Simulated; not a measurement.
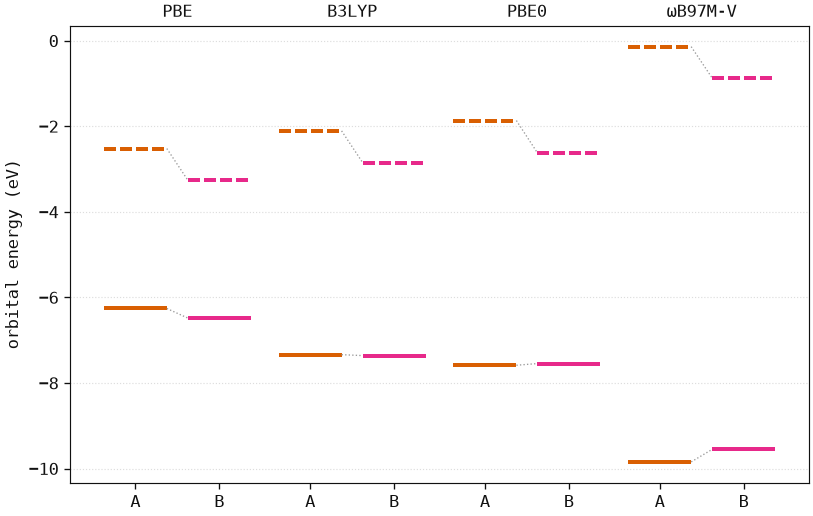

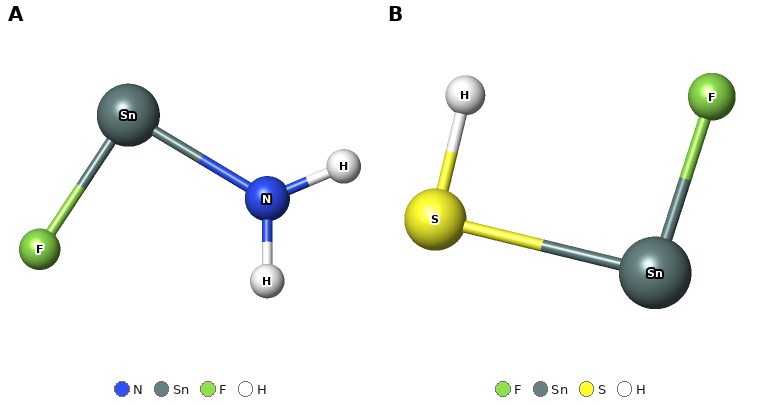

One change: A, SnNH₂F (SMILES [NH2][Sn][F]), becomes B, SnHSF (SMILES [F][Sn][SH]). NH₂ on Sn is replaced by SH. HOMO (solid) and LUMO (dashed) computed in def2-TZVPP at PBE0-D4/def2-TZVP geometries, both minima by their frequencies, gas phase.

**What does the change do to HOMO and LUMO?**

PBE: the HOMO falls by 0.22 eV, the LUMO falls by 0.74 eV, and the separation goes from 3.74 to 3.22 eV. B3LYP: the HOMO falls by 0.02 eV, the LUMO falls by 0.74 eV, and the separation goes from 5.23 to 4.51 eV. PBE0: the HOMO rises by 0.04 eV, the LUMO falls by 0.75 eV, and the separation goes from 5.72 to 4.93 eV. ωB97M-V: the HOMO rises by 0.29 eV, the LUMO falls by 0.73 eV, and the separation goes from 9.71 to 8.68 eV.

**Do the functionals agree on the effect?**

Not on every direction; the HOMO shift lies between −0.22 and 0.29 eV and the LUMO shift between −0.75 and −0.73 eV, while the separations themselves differ by up to 6.0 eV between functionals.

Note: core potentials past krypton; spin-orbit coupling is left out, and with Sn it can shift these values.
